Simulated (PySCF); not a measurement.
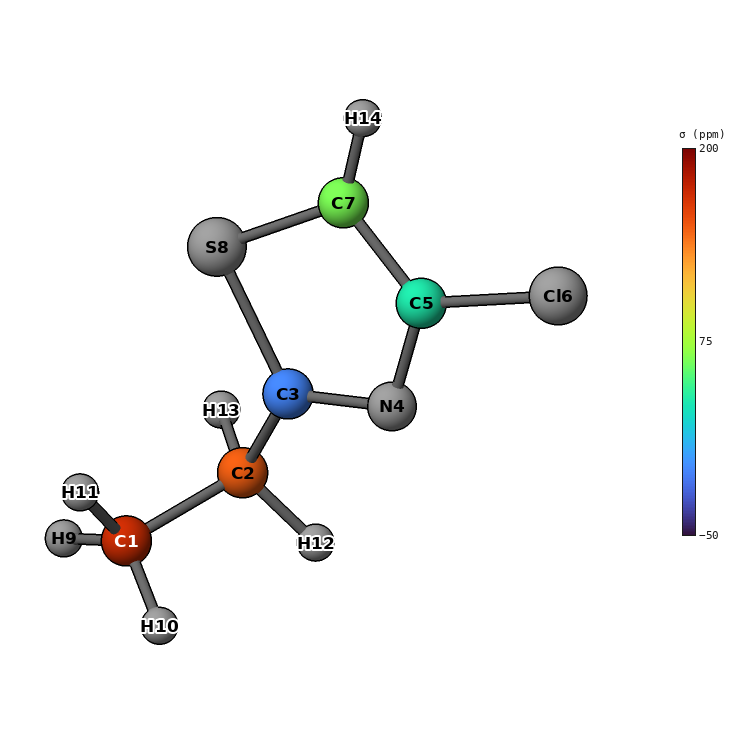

Atoms are coloured by their isotropic NMR shieldings (C only, the others grey). Geometry: a frame of a GFN2-xTB molecular-dynamics simulation, not a minimum. Level of theory: GIAO PBE0/pcSseg-1 NMR shielding, non-relativistic, gas phase (PySCF 2.14.0).

Q: Which C atom is the most shielded (lowest chemical shift)?

A: C1 (169.1 ppm).

Q: Which C atom is the least shielded (highest chemical shift)?

A: C3 (−7.1 ppm).

Q: How wide is the range of C shifts?

A: 176.2 ppm.

List the isotropic NMR shieldings of the C atoms.

```tsv
atom	σ (ppm)
C1	169.1
C2	147.8
C3	−7.1
C5	37.7
C7	64.0
```

Time and hardware: the PBE0/pcSseg-1 NMR shielding run behind this (14 atoms in its input) took 77 s of wall time on one thread (processor not recorded).
